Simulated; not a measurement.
## Geometry relaxation, with input and output: SiNH₄Cl (part 1 of 2)

The run: geometry relaxation of SiNH₄Cl. Method and program: RKS PBE/def2-SVP.

The input holds or restrains some coordinates. It belongs to a series of runs on one base structure; here: pulled along the bonds that form and break, towards end B.

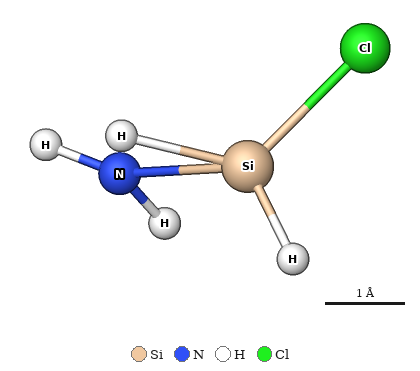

*The structure as given in the input (ball-and-stick view, seen at a tilt).*

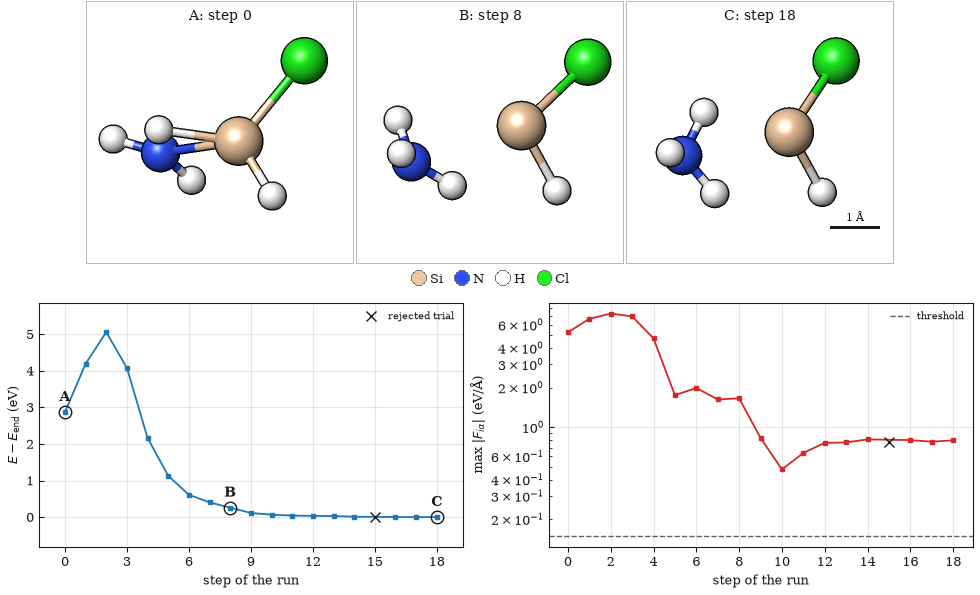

*Frames of the restrained relaxation (ball-and-stick view, seen at a tilt) above the curves, on which the letters mark them (the first geometry is step 0 here and step 1 in the log).*

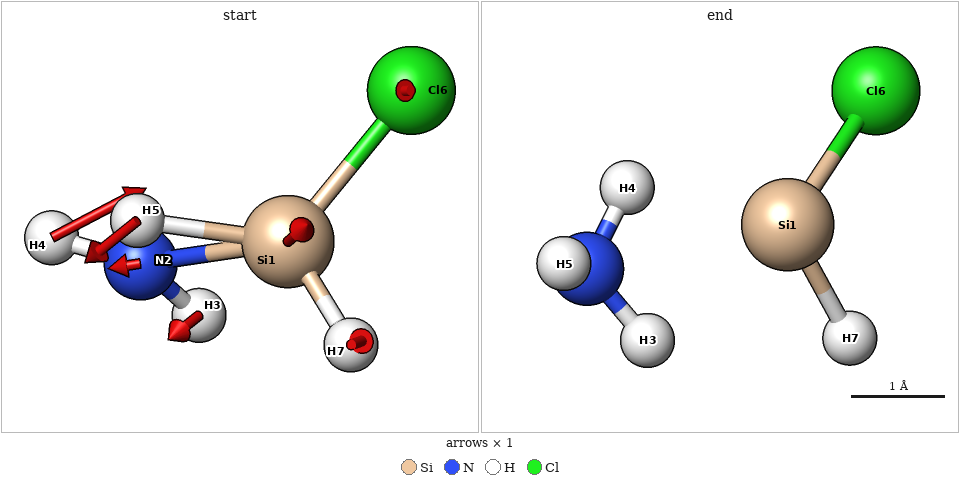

*Before (left) and after (right) the restrained relaxation, at one scale (ball-and-stick view, seen at a tilt). The red arrows give the displacements, at true length.*

The energy falls by 2.869 eV in 18 geometry steps. The largest force component goes from 5.3 to 0.79 eV/Å. The line search rejected the trial step at point 15 (counted from 0) and went back. The atom that moves furthest after the best rigid fit is H4 (1.17 Å). By element the largest moves are H 1.17 Å, Si 0.82 Å, N 0.37 Å, Cl 0.32 Å. Distances before and after: Si1–H5 1.660 → 2.665 Å, Si1–N2 2.020 → 3.006 Å, N2–H5 1.463 → 1.043 Å, Si1–H7 1.459 → 1.555 Å. New bonds form: N2–H5 (1.46 → 1.04 Å). Bonds break: Si1–H5 (1.66 → 2.66 Å), Si1–N2 (2.02 → 3.01 Å). Among the angles that change: Cl6–Si1–H7 109.5° → 95.8°, H3–N2–H4 120.0° → 109.5°. (Atoms are counted from 1 in the order of the input.)

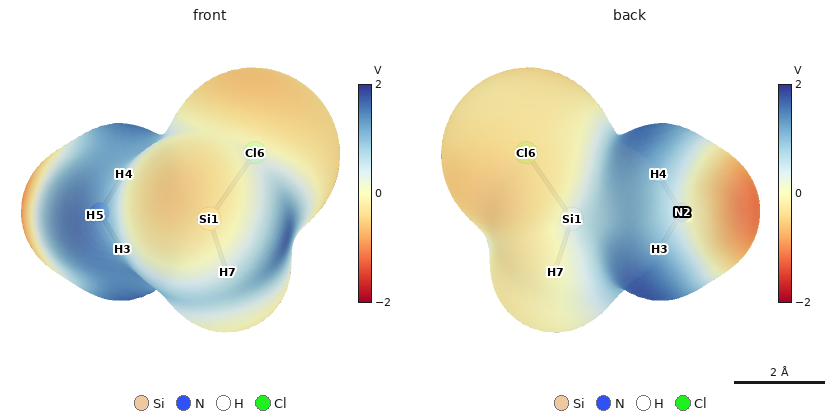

*The molecular electrostatic potential painted on the density surface at 0.002 e/bohr³, seen at a tilt and from behind; red is negative and blue positive.*

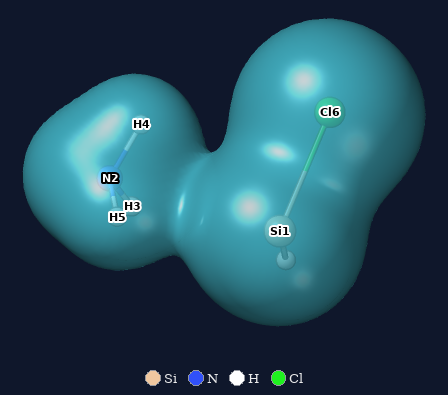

*Isosurface of the total electron density at 0.06 e/Å³ (cyan), seen at a tilt.*

At this value the surface is in one piece. On the grid the lowest density along these lines, outside the cores, is 0.11 e/Å³ (Si···N, 3.01 Å), 0.56 e/Å³ (Si–Cl, 2.13 Å), 2.1 e/Å³ (N–H, 1.03 Å) and 0.71 e/Å³ (Si–H, 1.56 Å).

The input and output of the run follow.

## Input file
```yaml
crystal:
  periodic: [false, false, false]
  atoms:
    - { symbol: Si, position_ang: [0.0, 0.0, 0.0] }
    - { symbol: "N", position_ang: [1.1383, 0.0, 1.6687] }
    - { symbol: H, position_ang: [0.2613, -0.2713, 2.1987] }
    - { symbol: H, position_ang: [2.0153, 0.2713, 2.1987] }
    - { symbol: H, position_ang: [1.6341, 0.0, 0.2923] }
    - { symbol: Cl, position_ang: [-1.0032, 1.7381, -0.7093] }
    - { symbol: H, position_ang: [-0.6877, -1.1914, -0.4862] }
basis:
  gaussian: { orbitals: def2-SVP }
hamiltonian:
  xc: pbe
relax:
  f_tol: 0.15
  max_steps: 25
  restrain:
    - { distance: [1, 4], at: 1.06, k: 30.0 }
    - { distance: [0, 1], at: 3.02, k: 30.0 }
    - { distance: [0, 4], at: 2.66, k: 30.0 }
output:
  orbitals: {}
```

Launched with:
```bash
dft run input.yaml --threads 1 --pin off --max-ram 2048MiB --backend cpu --events-out ev --progress --plain --runs-dir out
```

## Log
```
The last accepted step is kept in [file] (removed where the run ends without a failure and the disk answers)
Engine: dft, aarch64-unknown-linux-gnu
Functional definition: PBE
  parameter kappa = 0.804
  parameter beta = 0.06672455060314922
  exchange = pbe_x(kappa = kappa, mu = beta*pi^2/3)
  correlation = pbe_c(beta = beta)
795 factors; their error is unknown
mean field evaluation 1: about -21924.2742 eV, gradient 6.4e1 eV
mean field evaluation 2: about -21838.4152 eV, gradient 1.5e2 eV
mean field evaluation 4: about -21932.5442 eV, gradient 1.7e1 eV
mean field evaluation 8: about -21933.6522 eV, gradient 1.4e-1 eV
mean field evaluation 16: about -21933.6001 eV, gradient 6.7e-4 eV
mean field -21933.60009303 eV, -806.0449362907 hartree, gradient 2.4e-5 eV, S^2 0.000000; 1 other end points of the search recorded, 0 dependent functions left out
the calculation of the forces begins
reference -21933.60012248 eV, -806.0449373731 hartree; 21, 21 occupied and 49, 49 virtual orbitals, 795 factors
relax step   1: F+E_penalty+E_count = -21933.60009303 eV  Δ(F+E_penalty+E_count) = +0.000e0 eV  max|allowed force component| = 5.256e0 eV/Å  E_restraint = 32.43556656 eV  max|allowed force component, restraints' pulls added| = 4.118e1 eV/Å  Δτ_max = 0.0000 Å  (42 SCF iters, accepted)
  distance N 1 - H 4 = 1.4630 Å
  distance Si 0 - N 1 = 2.0200 Å
  distance Si 0 - H 4 = 1.6600 Å
these checks for a lower state are left out or cut short: starts, cluster_reference, orbital_swaps, neighbouring_geometries, increment
795 factors; their error is unknown
mean field -21932.27723342 eV, -805.9963220967 hartree, gradient 1.9e-5 eV, S^2 0.000000; 0 other end points of the search recorded, 0 dependent functions left out
[... from here on the field's lines of each further geometry are left out, up to the last ...]
relax step   2: F+E_penalty+E_count = -21932.27723342 eV  Δ(F+E_penalty+E_count) = +1.323e0 eV  max|allowed force component| = 6.659e0 eV/Å  E_restraint = 18.36271075 eV  max|allowed force component, restraints' pulls added| = 2.747e1 eV/Å  Δτ_max = 0.1949 Å  (36 SCF iters, accepted)
relax step   3: F+E_penalty+E_count = -21931.41107672 eV  Δ(F+E_penalty+E_count) = +8.662e-1 eV  max|allowed force component| = 7.298e0 eV/Å  E_restraint = 8.19074627 eV  max|allowed force component, restraints' pulls added| = 1.774e1 eV/Å  Δτ_max = 0.1948 Å  (57 SCF iters, accepted)
relax step   4: F+E_penalty+E_count = -21932.39305102 eV  Δ(F+E_penalty+E_count) = -9.820e-1 eV  max|allowed force component| = 6.949e0 eV/Å  E_restraint = 1.87960791 eV  max|allowed force component, restraints' pulls added| = 9.594e0 eV/Å  Δτ_max = 0.1947 Å  (37 SCF iters, accepted)
relax step   5: F+E_penalty+E_count = -21934.30575130 eV  Δ(F+E_penalty+E_count) = -1.913e0 eV  max|allowed force component| = 4.734e0 eV/Å  E_restraint = 0.08347161 eV  max|allowed force component, restraints' pulls added| = 4.835e0 eV/Å  Δτ_max = 0.1947 Å  (36 SCF iters, accepted)
relax step   6: F+E_penalty+E_count = -21935.34122663 eV  Δ(F+E_penalty+E_count) = -1.035e0 eV  max|allowed force component| = 1.749e0 eV/Å  E_restraint = 0.02022654 eV  max|allowed force component, restraints' pulls added| = 2.303e0 eV/Å  Δτ_max = 0.1945 Å  (34 SCF iters, accepted)
relax step   7: F+E_penalty+E_count = -21935.86078758 eV  Δ(F+E_penalty+E_count) = -5.196e-1 eV  max|allowed force component| = 1.989e0 eV/Å  E_restraint = 0.04035462 eV  max|allowed force component, restraints' pulls added| = 2.106e0 eV/Å  Δτ_max = 0.1933 Å  (36 SCF iters, accepted)
relax step   8: F+E_penalty+E_count = -21936.06496168 eV  Δ(F+E_penalty+E_count) = -2.042e-1 eV  max|allowed force component| = 1.624e0 eV/Å  E_restraint = 0.00935852 eV  max|allowed force component, restraints' pulls added| = 1.451e0 eV/Å  Δτ_max = 0.1949 Å  (26 SCF iters, accepted)
relax step   9: F+E_penalty+E_count = -21936.21256127 eV  Δ(F+E_penalty+E_count) = -1.476e-1 eV  max|allowed force component| = 1.659e0 eV/Å  E_restraint = 0.01585413 eV  max|allowed force component, restraints' pulls added| = 1.819e0 eV/Å  Δτ_max = 0.1947 Å  (27 SCF iters, accepted)
relax step  10: F+E_penalty+E_count = -21936.35595892 eV  Δ(F+E_penalty+E_count) = -1.434e-1 eV  max|allowed force component| = 8.276e-1 eV/Å  E_restraint = 0.01231468 eV  max|allowed force component, restraints' pulls added| = 1.004e0 eV/Å  Δτ_max = 0.2000 Å  (29 SCF iters, accepted)
relax step  11: F+E_penalty+E_count = -21936.40357312 eV  Δ(F+E_penalty+E_count) = -4.761e-2 eV  max|allowed force component| = 4.777e-1 eV/Å  E_restraint = 0.01131572 eV  max|allowed force component, restraints' pulls added| = 4.731e-1 eV/Å  Δτ_max = 0.1756 Å  (28 SCF iters, accepted)
relax step  12: F+E_penalty+E_count = -21936.42692203 eV  Δ(F+E_penalty+E_count) = -2.335e-2 eV  max|allowed force component| = 6.373e-1 eV/Å  E_restraint = 0.00713711 eV  max|allowed force component, restraints' pulls added| = 4.379e-1 eV/Å  Δτ_max = 0.1942 Å  (26 SCF iters, accepted)
relax step  13: F+E_penalty+E_count = -21936.43614017 eV  Δ(F+E_penalty+E_count) = -9.218e-3 eV  max|allowed force component| = 7.603e-1 eV/Å  E_restraint = 0.00598323 eV  max|allowed force component, restraints' pulls added| = 5.921e-1 eV/Å  Δτ_max = 0.1628 Å  (28 SCF iters, accepted)
relax step  14: F+E_penalty+E_count = -21936.43975934 eV  Δ(F+E_penalty+E_count) = -3.619e-3 eV  max|allowed force component| = 7.660e-1 eV/Å  E_restraint = 0.00643582 eV  max|allowed force component, restraints' pulls added| = 4.796e-1 eV/Å  Δτ_max = 0.0339 Å  (29 SCF iters, accepted)
relax step  15: F+E_penalty+E_count = -21936.45933570 eV  Δ(F+E_penalty+E_count) = -1.958e-2 eV  max|allowed force component| = 8.074e-1 eV/Å  E_restraint = 0.00615724 eV  max|allowed force component, restraints' pulls added| = 2.877e-1 eV/Å  Δτ_max = 0.1932 Å  (29 SCF iters, accepted)
relax step  16: F+E_penalty+E_count = -21936.45803969 eV  Δ(F+E_penalty+E_count) = +1.296e-3 eV  max|allowed force component| = 7.672e-1 eV/Å  E_restraint = 0.00750766 eV  max|allowed force component, restraints' pulls added| = 3.504e-1 eV/Å  Δτ_max = 0.1203 Å  (29 SCF iters, rejected (line search))
relax step  17: F+E_penalty+E_count = -21936.46656367 eV  Δ(F+E_penalty+E_count) = -7.228e-3 eV  max|allowed force component| = 7.978e-1 eV/Å  E_restraint = 0.00729611 eV  max|allowed force component, restraints' pulls added| = 4.164e-2 eV/Å  Δτ_max = 0.0601 Å  (29 SCF iters, accepted)
relax step  18: F+E_penalty+E_count = -21936.46837934 eV  Δ(F+E_penalty+E_count) = -1.816e-3 eV  max|allowed force component| = 7.762e-1 eV/Å  E_restraint = 0.00747516 eV  max|allowed force component, restraints' pulls added| = 1.810e-1 eV/Å  Δτ_max = 0.0975 Å  (29 SCF iters, accepted)
the calculation of the forces begins
reference -21936.46960861 eV, -806.1503890432 hartree; 21, 21 occupied and 49, 49 virtual orbitals, 795 factors
relax step  19: F+E_penalty+E_count = -21936.46957802 eV  Δ(F+E_penalty+E_count) = -1.199e-3 eV  max|allowed force component| = 7.946e-1 eV/Å  E_restraint = 0.00721384 eV  max|allowed force component, restraints' pulls added| = 1.392e-1 eV/Å  Δτ_max = 0.0313 Å  (29 SCF iters, accepted)
  distance N 1 - H 4 = 1.0435 Å
  distance Si 0 - N 1 = 3.0063 Å
  distance Si 0 - H 4 = 2.6646 Å
795 factors; their error is unknown
mean field -21936.46957802 eV, -806.1503879191 hartree, gradient 7.1e-6 eV, S^2 0.000000; 1 other end points of the search recorded, 0 dependent functions left out
the calculation of the forces begins
reference -21936.46960861 eV, -806.1503890432 hartree; 21, 21 occupied and 49, 49 virtual orbitals, 795 factors
Total energy: -21936.46960861 eV, -806.1503890432 hartree
Atom 0 at     0.022309     0.000040    -0.819710 Å, force     0.145301    -0.025298     0.264108 eV/Å
Atom 1 at     1.481192    -0.106457     1.806763 Å, force    -0.033784    -0.194856    -0.794571 eV/Å
Atom 2 at     0.682472    -0.743367     1.944135 Å, force     0.139199     0.097671    -0.040909 eV/Å
Atom 3 at     1.140481     0.860664     1.736590 Å, force     0.005779    -0.036706    -0.005045 eV/Å
Atom 4 at     1.996297    -0.356321     0.934348 Å, force    -0.233199     0.132989     0.556962 eV/Å
Atom 5 at    -0.959900     1.821313    -0.327518 Å, force    -0.012659     0.005542     0.007572 eV/Å
Atom 6 at    -1.004751    -0.929173    -0.111708 Å, force    -0.010637     0.020657     0.011885 eV/Å
Dipole moment:     0.085295    -0.211450     0.088560 e Å
```

Cost: the PBE/def2-SVP relaxation behind this (7 atoms in its input) took 37 s on one thread of Arm Neoverse V1, with a peak memory of 0.14 GiB. The host was shared, so the time is rough. The program was a development build.
